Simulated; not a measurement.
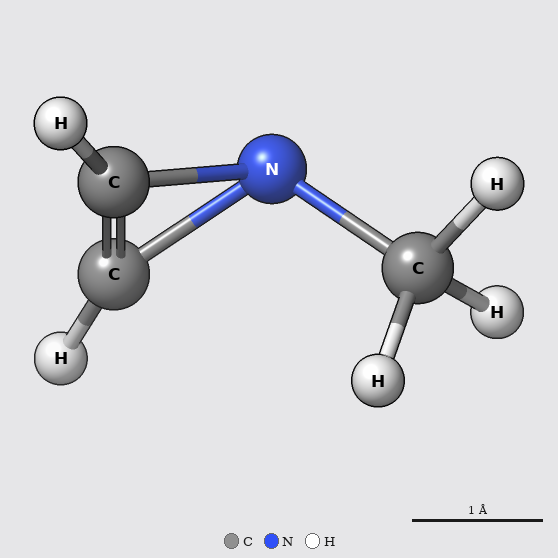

Starting geometry of the run.

The calculation was set up as follows.

```yaml
crystal:
  periodic: [false, false, false]
  atoms:
    - {symbol: C, position_ang: [-1.051390, 0.352030, -0.352043]}
    - {symbol: N, position_ang: [-0.242007, -0.547974, 0.467326]}
    - {symbol: C, position_ang: [1.106981, -0.817745, -0.097606]}
    - {symbol: C, position_ang: [1.075152, 0.022887, 0.857474]}
    - {symbol: H, position_ang: [-0.447839, 1.054085, -0.945267]}
    - {symbol: H, position_ang: [-1.719798, 0.922686, 0.298635]}
    - {symbol: H, position_ang: [-1.670323, -0.242236, -1.030009]}
    - {symbol: H, position_ang: [1.559706, -1.465501, -0.825799]}
    - {symbol: H, position_ang: [1.478016, 0.675367, 1.610289]}
basis:
  gaussian: {orbitals: def2-SVP}
hamiltonian: {xc: {name: PBE}, dispersion: d3bj}
md: {timestep: 1 fs, n_steps: 50, ensemble: nvt_langevin, temperature: 300, initial_velocities: maxwell_boltzmann, friction: 0.01, seed: 895}
```

It was started with:

```sh
dft run in.yaml --threads 2 --pin off --events-out ev --progress --plain --max-ram 4352MiB
```

Result (its end):

```
mean field -4668.78852319 eV, -171.5748136088 hartree, gradient 7.8e-6 eV, S^2 0.000000; 0 other end points of the search recorded, 0 dependent functions left out
the calculation of the forces begins
reference -4668.78855209 eV, -171.5748146708 hartree; 15, 15 occupied and 66, 66 virtual orbitals, 936 factors
936 factors; their error is unknown
mean field -4668.78852319 eV, -171.5748136088 hartree, gradient 7.7e-6 eV, S^2 0.000000; 1 other end points of the search recorded, 0 dependent functions left out
the calculation of the forces begins
reference -4668.78855209 eV, -171.5748146708 hartree; 15, 15 occupied and 66, 66 virtual orbitals, 936 factors
md step    50: t =    50.00 fs  T =   270.1 K  F+E_penalty+E_count = -4668.93748602 eV  E_kin = 0.314272 eV  (50 SCF iters, 3 dispersion substeps)
Total energy: -4668.93751492 eV, -171.5802889538 hartree
Atom 0 at    -1.136660     0.299107    -0.400099 Å, force     0.198911    -0.937467    -0.988308 eV/Å
Atom 1 at    -0.214246    -0.587343     0.341178 Å, force    -0.965045     0.093084     0.456540 eV/Å
Atom 2 at     1.096626    -0.783984    -0.254343 Å, force    -0.325301     2.444874     2.256078 eV/Å
Atom 3 at     1.066730     0.097025     0.739176 Å, force     0.719829    -0.840968    -0.252824 eV/Å
Atom 4 at    -0.611250     1.062177    -1.064883 Å, force    -0.244584    -0.414358     0.263114 eV/Å
Atom 5 at    -1.708812     0.857065     0.362492 Å, force    -0.501980    -0.070839    -0.167217 eV/Å
Atom 6 at    -1.765446    -0.422497    -1.057013 Å, force     0.348621     1.254520     0.811376 eV/Å
Atom 7 at     1.432755    -1.236154    -1.137110 Å, force     0.952651    -0.992201    -1.407941 eV/Å
Atom 8 at     1.412454     0.691453     1.631705 Å, force    -0.183100    -0.536644    -0.970818 eV/Å
Dipole moment:     0.189955     0.170828    -0.135119 e Å
```

The calculation finished and met its thresholds.

Timing: the run behind this (9 atoms in its input) took 47 s of wall time on 2 threads of Arm Neoverse V2. The host was shared, and the program was a development build.
